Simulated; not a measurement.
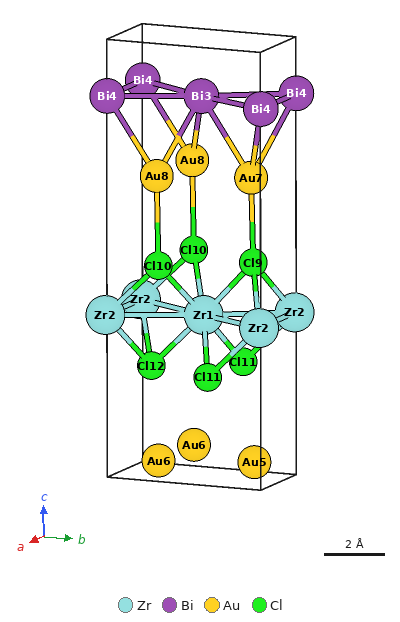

Fig. 1: The structure as given in the input (ball-and-stick view of the cell of the calculation, seen slightly off an axis; atoms are numbered from 1 in the order of the input).

**ZrBiAu2Cl2: geometry relaxation (part 1 of 2)**

System: ZrBiAu2Cl2 (12 atoms in the cell).
Method: DFT PBE+D3(BJ), scalar-relativistic, plane waves, PAW.

The structure was made by a generator, so it may or may not be a known phase. The run did not end well. Figures and captions count atoms from 1; the log counts them from 0 in places.

## Input file
```yaml
crystal:
  lattice:
    - [1.5891454445, -2.7860753579, -0.0062072377]
    - [-4.8640729533, -2.8418685364, 0.0292042499]
    - [0.0796529554, 0.013743169, -15.0702610948]
  atoms:
    - { symbol: Zr, position: [0.4712611335, 0.5073457293, 0.3665528008] }
    - { symbol: Zr, position: [1.0217272473, 0.9948183782, 0.3710408938] }
    - { symbol: Bi, position: [0.4996472076, 0.500866579, 0.8675068221] }
    - { symbol: Bi, position: [0.96838714, 0.996323208, 0.8695175006] }
    - { symbol: Au, position: [0.5054649791, 0.8437858392, 0.0417935129] }
    - { symbol: Au, position: [0.0204367785, 0.3386125959, 0.0488640015] }
    - { symbol: Au, position: [0.494695737, 0.8226262237, 0.6904446339] }
    - { symbol: Au, position: [0.0139592651, 0.3283860623, 0.6982438838] }
    - { symbol: Cl, position: [0.4758570108, 0.831385748, 0.496224991] }
    - { symbol: Cl, position: [0.00510819, 0.3359131341, 0.4934727263] }
    - { symbol: Cl, position: [0.0157382648, 0.6585969586, 0.2479841153] }
    - { symbol: Cl, position: [0.5077170463, 0.1746728771, 0.2425341778] }
basis:
  ecutwfc: 420
kpoints:
  mp_grid: { grid: [6, 4, 2] }
hamiltonian:
  xc: pbe
  dispersion: d3bj
scf:
  occupations: { method: gaussian, width: 0.2 }
  lower_state_search: "off"
output:
  forces: true
  stress: true
  eigenvalues: true
relax:
  adjacent_minimum: "off"
  f_tol: 0.025
  max_steps: 60
  cell: { stress_tol: 0.25 }
```

Launch command:
```bash
dft run input.yaml --threads 1 --pin off --max-ram 2560MiB --backend cpu --events-out ev --progress --plain --runs-dir out
```

## Log
```
Engine: dft, aarch64-unknown-linux-gnu
Pseudopotentials: kind: paw
Pseudopotential: Zr, paw, valence charge 12, recommended cutoff 420 eV (normal), Zr.paw
Pseudopotential: Bi, paw, valence charge 15, recommended cutoff 420 eV (normal), Bi.paw
Pseudopotential: Au, paw, valence charge 19, recommended cutoff 420 eV (normal), Au.paw
Pseudopotential: Cl, paw, valence charge 7, recommended cutoff 420 eV (normal), Cl.paw
Functional definition: PBE
  parameter kappa = 0.804
  parameter beta = 0.06672455060314922
  exchange = pbe_x(kappa = kappa, mu = beta*pi^2/3)
  correlation = pbe_c(beta = beta)
Crystal: 12 atoms, lattice volume = 272.279 Å³
Basis set: ecut = 420 eV, 5351 PW (Γ), exchange–correlation on 48×80×216 points (8 copies of the dense FFT grid, shifted against one another)
Bands: 95, of which v1, the nominal top of the filled ones, is band 79 counted from 1 (78 counted from 0)
Symmetry: 1 space group operations
Space group: P1 (ITA 1), of the structure as read, at distance tolerance 6.5e-5 Å
k-points: 28 of 48 (time reversal used)
Non-local potential: Zr, projectors of the file, l = 0: 3, l = 1: 2, l = 2: 2, l = 3: 2
Non-local potential: Bi, projectors of the file, l = 0: 2, l = 1: 2, l = 2: 2, l = 3: 2
Non-local potential: Au, projectors of the file, l = 0: 3, l = 1: 2, l = 2: 2, l = 3: 1
Non-local potential: Cl, projectors of the file, l = 0: 2, l = 1: 2, l = 2: 2
PAW form: soft (Blöchl's): semilocal exchange-correlation on the pseudo side does not see the compensation charge
PAW one-centre angular grid: Zr, 590 points (default); XC on 64 Gauss nodes
PAW one-centre angular grid: Bi, 590 points (default); XC on 64 Gauss nodes
PAW one-centre angular grid: Au, 590 points (default); XC on 64 Gauss nodes
PAW one-centre angular grid: Cl, 110 points (default); XC on 64 Gauss nodes
Initial density: superposition of atomic densities (neutral atoms: chi_scale 0, normalization atom), corrected by the library's trained network
Initial wavefunctions: pseudopotential atomic-orbital guess
Functional: x = pbe(κ = 0.804, μ = 0.2195149727645171), c = pbe(β = 0.06672455060314922)
SCF iter   1: F=—  HF=-90087.152022 eV  |F-HF|=—  |Δ(HF+E_count)|=         —  Δρ=6.07e-3  dr2=1.69e0  ethr=1.77e-3  ⟨swp⟩=5.6  Hψ=9023  notcnv=0
preconditioner: auto → LDOS  [metal: Δε(μ)=0.010 eV  Ē_g=11.224 eV  σ=0.200 eV  W_gap=0.03  n_scr=76 (ndim 8)  ℏωp=23.6 eV  f_vac=0.020  D(μ)=4.98/eV (n_scr^D=22)  β→1.0]
SCF iter   2: F=—  HF=-90087.077712 eV  |F-HF|=—  |Δ(HF+E_count)|=   7.43e-2  Δρ=2.13e-3  dr2=2.57e-2  ethr=1.07e-3  ⟨swp⟩=1.0  Hψ=3080  notcnv=0  defer=1
SCF iter   3: F=—  HF=-90087.076448 eV  |F-HF|=—  |Δ(HF+E_count)|=   1.26e-3  Δρ=1.59e-3  dr2=2.06e-2  ethr=1.63e-5  ⟨swp⟩=2.1  Hψ=4154  notcnv=0  defer=1
SCF iter   4: F=—  HF=-90087.072809 eV  |F-HF|=—  |Δ(HF+E_count)|=   3.64e-3  Δρ=5.20e-4  dr2=3.37e-3  ethr=1.30e-5  ⟨swp⟩=2.0  Hψ=3515  notcnv=0  defer=1
SCF iter   5: F=—  HF=-90087.072387 eV  |F-HF|=—  |Δ(HF+E_count)|=   4.21e-4  Δρ=1.17e-4  dr2=1.43e-4  ethr=2.14e-6  ⟨swp⟩=2.0  Hψ=3336  notcnv=0  defer=1
SCF iter   6: F=—  HF=-90087.072365 eV  |F-HF|=—  |Δ(HF+E_count)|=   2.24e-5  Δρ=2.22e-5  dr2=2.92e-6  ethr=9.02e-8  ⟨swp⟩=2.0  Hψ=3535  notcnv=0  defer=1
SCF iter   7: F=—  HF=-90087.072492 eV  |F-HF|=—  |Δ(HF+E_count)|=   1.27e-4  Δρ=7.32e-6  dr2=2.39e-7  ethr=1.85e-9  ⟨swp⟩=2.0  Hψ=3960  notcnv=0  defer=1
SCF iter   8: F=-90087.072492 eV  HF=-90087.072492 eV  |F-HF|=1.75e-10  |Δ(HF+E_count)|=   1.12e-8  Δρ=2.10e-6  dr2=1.07e-8  ethr=6.33e-11  ⟨swp⟩=9.9  Hψ=11574  notcnv=0
SCF 1 converged in 8 iterations: F = -90087.072492 eV  dr2 = 1.07e-8
  greatest PAW one-centre occupation: 1.000 electrons in one spin orbital (limit 2), on the Au atom at site 7 (counted from 0), in its partial waves of l = 0
relax step   1: F+E_penalty+E_count = -90087.07249214 eV  Δ(F+E_penalty+E_count) = +0.000e0 eV  max|allowed force component| = 1.025e0 eV/Å  Δτ_max = 0.0000 Å  P = -3.183 GPa  Ω = 272.279 Å³  (8 SCF iters, dr2 threshold 1.00e-7 eV, accepted)
Crystal: 12 atoms, lattice volume = 252.168 Å³
Basis set: ecut = 420 eV, 4931 PW (Γ), exchange–correlation on 48×80×216 points (8 copies of the dense FFT grid, shifted against one another)
Initial density: handed on by an earlier stage of this run
Initial wavefunctions: those handed on with the density
SCF iter   1: F=—  HF=-90087.686046 eV  |F-HF|=—  |Δ(HF+E_count)|=         —  Δρ=1.92e-2  dr2=5.70e0  ethr=3.10e-3  ⟨swp⟩=7.1  Hψ=10023  notcnv=0
preconditioner: auto → LDOS  [metal: Δε(μ)=0.011 eV  Ē_g=11.445 eV  σ=0.200 eV  W_gap=0.03  n_scr=76 (ndim 8)  ℏωp=24.5 eV  f_vac=0.017  D(μ)=5.27/eV (n_scr^D=22)  β→1.0]
SCF iter   2: F=—  HF=-90087.326958 eV  |F-HF|=—  |Δ(HF+E_count)|=   3.59e-1  Δρ=1.06e-2  dr2=4.01e-1  ethr=3.10e-3  ⟨swp⟩=2.0  Hψ=4280  notcnv=0  defer=215
SCF iter   3: F=—  HF=-90087.225578 eV  |F-HF|=—  |Δ(HF+E_count)|=   1.01e-1  Δρ=4.16e-3  dr2=1.07e-1  ethr=2.54e-4  ⟨swp⟩=2.0  Hψ=4468  notcnv=0  defer=203
SCF iter   4: F=—  HF=-90087.203301 eV  |F-HF|=—  |Δ(HF+E_count)|=   2.23e-2  Δρ=1.24e-3  dr2=1.20e-2  ethr=6.76e-5  ⟨swp⟩=2.0  Hψ=3922  notcnv=0  defer=203
SCF iter   5: F=—  HF=-90087.201727 eV  |F-HF|=—  |Δ(HF+E_count)|=   1.57e-3  Δρ=2.80e-4  dr2=5.63e-4  ethr=7.62e-6  ⟨swp⟩=2.0  Hψ=3506  notcnv=0  defer=203
SCF iter   6: F=—  HF=-90087.201838 eV  |F-HF|=—  |Δ(HF+E_count)|=   1.11e-4  Δρ=8.37e-5  dr2=2.41e-5  ethr=3.56e-7  ⟨swp⟩=2.0  Hψ=3738  notcnv=0  defer=192
SCF iter   7: F=—  HF=-90087.201837 eV  |F-HF|=—  |Δ(HF+E_count)|=   7.06e-7  Δρ=2.63e-5  dr2=2.83e-6  ethr=1.52e-8  ⟨swp⟩=2.0  Hψ=4060  notcnv=0  defer=192
SCF iter   8: F=-90087.201837 eV  HF=-90087.201838 eV  |F-HF|=2.77e-7  |Δ(HF+E_count)|=   3.45e-7  Δρ=9.56e-6  dr2=4.54e-7  ethr=7.59e-10  ⟨swp⟩=11.5  Hψ=12378  notcnv=0
SCF 2 converged in 8 iterations: F = -90087.201837 eV  dr2 = 4.54e-7
  greatest PAW one-centre occupation: 1.000 electrons in one spin orbital (limit 2), on the Au atom at site 6 (counted from 0), in its partial waves of l = 0
relax step   2: F+E_penalty+E_count = -90087.20183729 eV  Δ(F+E_penalty+E_count) = -1.293e-1 eV  max|allowed force component| = 9.284e-1 eV/Å  Δτ_max = 0.1940 Å  P = +4.305 GPa  Ω = 252.168 Å³  energy of the carried Pulay correction = +3.772e-3 eV  (8 SCF iters, dr2 threshold 1.20e-6 eV, accepted)
Crystal: 12 atoms, lattice volume = 259.932 Å³
Basis set: ecut = 420 eV, 5097 PW (Γ), exchange–correlation on 48×80×216 points (8 copies of the dense FFT grid, shifted against one another)
iter 1 solved again at ethr=7.43e-4 eV; its pass at ethr=3.10e-3 eV (dr2=1.17e0 eV) is discarded
SCF iter   1: F=—  HF=-90087.880304 eV  |F-HF|=—  |Δ(HF+E_count)|=         —  Δρ=1.26e-2  dr2=1.18e0  ethr=7.43e-4  ⟨swp⟩=1.0  Hψ=12376  notcnv=0
preconditioner: auto → LDOS  [metal: Δε(μ)=0.033 eV  Ē_g=11.468 eV  σ=0.200 eV  W_gap=0.09  n_scr=76 (ndim 8)  ℏωp=24.2 eV  f_vac=0.016  D(μ)=3.41/eV (n_scr^D=16)  β→1.0]
SCF iter   2: F=—  HF=-90088.008328 eV  |F-HF|=—  |Δ(HF+E_count)|=   1.28e-1  Δρ=1.38e-2  dr2=1.80e0  ethr=7.43e-4  ⟨swp⟩=3.1  Hψ=5894  notcnv=0  defer=22
SCF iter   3: F=—  HF=-90087.589155 eV  |F-HF|=—  |Δ(HF+E_count)|=   4.19e-1  Δρ=2.29e-3  dr2=2.66e-2  ethr=7.43e-4  ⟨swp⟩=2.0  Hψ=4761  notcnv=0  defer=157
SCF iter   4: F=—  HF=-90087.584813 eV  |F-HF|=—  |Δ(HF+E_count)|=   4.34e-3  Δρ=6.91e-4  dr2=1.96e-3  ethr=1.69e-5  ⟨swp⟩=2.0  Hψ=4235  notcnv=0  defer=164
SCF iter   5: F=—  HF=-90087.584393 eV  |F-HF|=—  |Δ(HF+E_count)|=   4.19e-4  Δρ=2.01e-4  dr2=1.74e-4  ethr=1.24e-6  ⟨swp⟩=2.0  Hψ=4143  notcnv=0  defer=164
SCF iter   6: F=—  HF=-90087.584545 eV  |F-HF|=—  |Δ(HF+E_count)|=   1.52e-4  Δρ=6.43e-5  dr2=1.58e-5  ethr=1.10e-7  ⟨swp⟩=2.0  Hψ=3753  notcnv=0  defer=184
SCF iter   7: F=-90087.584547 eV  HF=-90087.584548 eV  |F-HF|=5.47e-7  |Δ(HF+E_count)|=   2.74e-6  Δρ=1.87e-5  dr2=1.20e-6  ethr=7.59e-10  ⟨swp⟩=9.8  Hψ=14770  notcnv=0
SCF 3 converged in 7 iterations: F = -90087.584547 eV  dr2 = 1.20e-6
relax step   3: F+E_penalty+E_count = -90087.58454740 eV  Δ(F+E_penalty+E_count) = -3.827e-1 eV  max|allowed force component| = 1.451e-1 eV/Å  Δτ_max = 0.1482 Å  P = +0.332 GPa  Ω = 259.932 Å³  energy of the carried Pulay correction = +2.282e-3 eV  (7 SCF iters, dr2 threshold 1.20e-6 eV, accepted)
Crystal: 12 atoms, lattice volume = 263.227 Å³
Basis set: ecut = 420 eV, 5151 PW (Γ), exchange–correlation on 48×80×216 points (8 copies of the dense FFT grid, shifted against one another)
iter 1 solved again at ethr=1.29e-4 eV; its pass at ethr=3.10e-3 eV (dr2=2.04e-1 eV) is discarded
SCF iter   1: F=—  HF=-90087.654739 eV  |F-HF|=—  |Δ(HF+E_count)|=         —  Δρ=4.22e-3  dr2=2.04e-1  ethr=1.29e-4  ⟨swp⟩=1.0  Hψ=13170  notcnv=0
preconditioner: auto → LDOS  [metal: Δε(μ)=0.067 eV  Ē_g=11.422 eV  σ=0.200 eV  W_gap=0.19  n_scr=76 (ndim 8)  ℏωp=24.0 eV  f_vac=0.019  D(μ)=2.86/eV (n_scr^D=14)  β→1.0]
SCF iter   2: F=—  HF=-90087.673963 eV  |F-HF|=—  |Δ(HF+E_count)|=   1.92e-2  Δρ=4.85e-3  dr2=2.60e-1  ethr=1.29e-4  ⟨swp⟩=2.0  Hψ=4741  notcnv=0
SCF iter   3: F=—  HF=-90087.623571 eV  |F-HF|=—  |Δ(HF+E_count)|=   5.04e-2  Δρ=1.02e-3  dr2=8.17e-3  ethr=1.29e-4  ⟨swp⟩=2.0  Hψ=4036  notcnv=0
SCF iter   4: F=—  HF=-90087.621702 eV  |F-HF|=—  |Δ(HF+E_count)|=   1.87e-3  Δρ=2.53e-4  dr2=3.83e-4  ethr=5.17e-6  ⟨swp⟩=2.0  Hψ=4122  notcnv=0
SCF iter   5: F=—  HF=-90087.621780 eV  |F-HF|=—  |Δ(HF+E_count)|=   7.73e-5  Δρ=6.30e-5  dr2=3.82e-5  ethr=2.42e-7  ⟨swp⟩=2.0  Hψ=4071  notcnv=0
SCF iter   6: F=—  HF=-90087.621778 eV  |F-HF|=—  |Δ(HF+E_count)|=   1.68e-6  Δρ=2.98e-5  dr2=5.63e-6  ethr=2.42e-8  ⟨swp⟩=2.0  Hψ=3530  notcnv=0
SCF iter   7: F=-90087.621778 eV  HF=-90087.621778 eV  |F-HF|=3.50e-7  |Δ(HF+E_count)|=   3.36e-8  Δρ=9.02e-6  dr2=4.60e-7  ethr=7.59e-10  ⟨swp⟩=10.2  Hψ=11984  notcnv=0
SCF 4 converged in 7 iterations: F = -90087.621778 eV  dr2 = 4.60e-7
relax step   4: F+E_penalty+E_count = -90087.62177752 eV  Δ(F+E_penalty+E_count) = -3.723e-2 eV  max|allowed force component| = 1.180e-1 eV/Å  Δτ_max = 0.0557 Å  P = -0.118 GPa  Ω = 263.227 Å³  energy of the carried Pulay correction = +1.663e-3 eV  (7 SCF iters, dr2 threshold 1.20e-6 eV, accepted)
Crystal: 12 atoms, lattice volume = 269.594 Å³
Basis set: ecut = 420 eV, 5289 PW (Γ), exchange–correlation on 48×80×216 points (8 copies of the dense FFT grid, shifted against one another)
iter 1 solved again at ethr=6.50e-4 eV; its pass at ethr=3.10e-3 eV (dr2=1.03e0 eV) is discarded
SCF iter   1: F=—  HF=-90088.050254 eV  |F-HF|=—  |Δ(HF+E_count)|=         —  Δρ=1.29e-2  dr2=1.04e0  ethr=6.50e-4  ⟨swp⟩=1.0  Hψ=12179  notcnv=0
preconditioner: auto → LDOS  [metal: Δε(μ)=0.053 eV  Ē_g=11.361 eV  σ=0.200 eV  W_gap=0.15  n_scr=78 (ndim 8)  ℏωp=23.7 eV  f_vac=0.027  D(μ)=2.74/eV (n_scr^D=14)  β→1.0]
SCF iter   2: F=—  HF=-90088.373140 eV  |F-HF|=—  |Δ(HF+E_count)|=   3.23e-1  Δρ=1.56e-2  dr2=2.16e0  ethr=6.50e-4  ⟨swp⟩=3.0  Hψ=6055  notcnv=0  defer=16
SCF iter   3: F=—  HF=-90087.841088 eV  |F-HF|=—  |Δ(HF+E_count)|=   5.32e-1  Δρ=4.30e-3  dr2=1.56e-1  ethr=6.50e-4  ⟨swp⟩=2.0  Hψ=4391  notcnv=0  defer=201
SCF iter   4: F=—  HF=-90087.802020 eV  |F-HF|=—  |Δ(HF+E_count)|=   3.91e-2  Δρ=1.08e-3  dr2=1.01e-2  ethr=9.90e-5  ⟨swp⟩=2.0  Hψ=4051  notcnv=0  defer=205
SCF iter   5: F=—  HF=-90087.800281 eV  |F-HF|=—  |Δ(HF+E_count)|=   1.74e-3  Δρ=2.55e-4  dr2=4.65e-4  ethr=6.41e-6  ⟨swp⟩=2.0  Hψ=3572  notcnv=0  defer=205
SCF iter   6: F=—  HF=-90087.800404 eV  |F-HF|=—  |Δ(HF+E_count)|=   1.23e-4  Δρ=1.07e-4  dr2=6.71e-5  ethr=2.95e-7  ⟨swp⟩=2.0  Hψ=3687  notcnv=0  defer=206
SCF iter   7: F=—  HF=-90087.800404 eV  |F-HF|=—  |Δ(HF+E_count)|=   1.38e-7  Δρ=4.07e-5  dr2=1.01e-5  ethr=4.25e-8  ⟨swp⟩=2.0  Hψ=3548  notcnv=0  defer=206
SCF iter   8: F=—  HF=-90087.800404 eV  |F-HF|=—  |Δ(HF+E_count)|=   5.16e-8  Δρ=1.36e-5  dr2=1.09e-6  ethr=6.42e-9  ⟨swp⟩=2.0  Hψ=3547  notcnv=0  defer=206
SCF iter   9: F=-90087.800404 eV  HF=-90087.800404 eV  |F-HF|=1.37e-8  |Δ(HF+E_count)|=   4.28e-8  Δρ=4.95e-6  dr2=8.02e-8  ethr=5.51e-10  ⟨swp⟩=10.8  Hψ=11473  notcnv=0
SCF 5 converged in 9 iterations: F = -90087.800404 eV  dr2 = 8.02e-8
relax step   5: F+E_penalty+E_count = -90087.80040416 eV  Δ(F+E_penalty+E_count) = -1.786e-1 eV  max|allowed force component| = 4.439e-1 eV/Å  Δτ_max = 0.1970 Å  P = -0.271 GPa  Ω = 269.594 Å³  energy of the carried Pulay correction = +4.873e-4 eV  (9 SCF iters, dr2 threshold 8.70e-7 eV, accepted)
Crystal: 12 atoms, lattice volume = 273.176 Å³
Basis set: ecut = 420 eV, 5355 PW (Γ), exchange–correlation on 48×80×216 points (8 copies of the dense FFT grid, shifted against one another)
iter 1 solved again at ethr=4.69e-4 eV; its pass at ethr=3.10e-3 eV (dr2=7.40e-1 eV) is discarded
SCF iter   1: F=—  HF=-90088.155306 eV  |F-HF|=—  |Δ(HF+E_count)|=         —  Δρ=1.20e-2  dr2=7.41e-1  ethr=4.69e-4  ⟨swp⟩=1.0  Hψ=13942  notcnv=0
preconditioner: auto → LDOS  [metal: Δε(μ)=0.045 eV  Ē_g=11.357 eV  σ=0.200 eV  W_gap=0.13  n_scr=78 (ndim 8)  ℏωp=23.6 eV  f_vac=0.037  D(μ)=3.36/eV (n_scr^D=16)  β→1.0]
SCF iter   2: F=—  HF=-90088.375002 eV  |F-HF|=—  |Δ(HF+E_count)|=   2.20e-1  Δρ=1.40e-2  dr2=1.57e0  ethr=4.69e-4  ⟨swp⟩=2.7  Hψ=5519  notcnv=0  defer=2
SCF iter   3: F=—  HF=-90088.012649 eV  |F-HF|=—  |Δ(HF+E_count)|=   3.62e-1  Δρ=3.87e-3  dr2=1.20e-1  ethr=4.69e-4  ⟨swp⟩=2.0  Hψ=4122  notcnv=0  defer=62
SCF iter   4: F=—  HF=-90087.984564 eV  |F-HF|=—  |Δ(HF+E_count)|=   2.81e-2  Δρ=7.29e-4  dr2=3.85e-3  ethr=7.59e-5  ⟨swp⟩=2.0  Hψ=3569  notcnv=0  defer=62
SCF iter   5: F=—  HF=-90087.984106 eV  |F-HF|=—  |Δ(HF+E_count)|=   4.58e-4  Δρ=2.41e-4  dr2=4.95e-4  ethr=2.44e-6  ⟨swp⟩=2.0  Hψ=3561  notcnv=0  defer=65
SCF iter   6: F=—  HF=-90087.984209 eV  |F-HF|=—  |Δ(HF+E_count)|=   1.03e-4  Δρ=8.72e-5  dr2=4.06e-5  ethr=3.13e-7  ⟨swp⟩=2.0  Hψ=3685  notcnv=0  defer=158
SCF iter   7: F=—  HF=-90087.984211 eV  |F-HF|=—  |Δ(HF+E_count)|=   1.23e-6  Δρ=3.10e-5  dr2=4.40e-6  ethr=2.57e-8  ⟨swp⟩=2.0  Hψ=3530  notcnv=0  defer=158
SCF iter   8: F=-90087.984211 eV  HF=-90087.984211 eV  |F-HF|=2.70e-7  |Δ(HF+E_count)|=   4.27e-7  Δρ=9.61e-6  dr2=4.38e-7  ethr=7.59e-10  ⟨swp⟩=11.2  Hψ=12097  notcnv=0
SCF 6 converged in 8 iterations: F = -90087.984211 eV  dr2 = 4.38e-7
```

Run time: the PBE+D3(BJ) cell relaxation behind this (12 atoms in its input) was stopped at its time limit after 9.6 min of wall time on one thread of Arm Neoverse V2, with a peak memory of 0.88 GiB. The host was shared, so the time is rough. The program was a development build.
